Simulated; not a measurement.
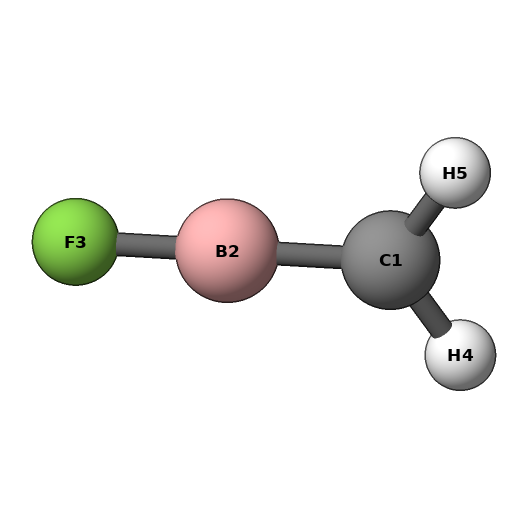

The questions are on Mulliken charges. The computed structure is the end point of a PBE0-D4/def2-TZVP optimisation. No frequency run is at hand to confirm it as a minimum. Properties computed with RKS PBE0-D4/def2-TZVP.

Give the Mulliken charges atom by atom.

| atom | value (e) |
| --- | --- |
| C1 | −0.33 |
| B2 | 0.20 |
| F3 | −0.18 |
| H4 | 0.16 |
| H5 | 0.16 |

Mulliken values depend strongly on the basis set and can even reverse the polarity of a bond.

The PBE0-D4/def2-TZVP run behind this (5 atoms in its input) took 4.6 s of wall time on 2 threads of Intel Xeon Platinum 8488C. The host was shared, so the time is rough. The program was a development build.
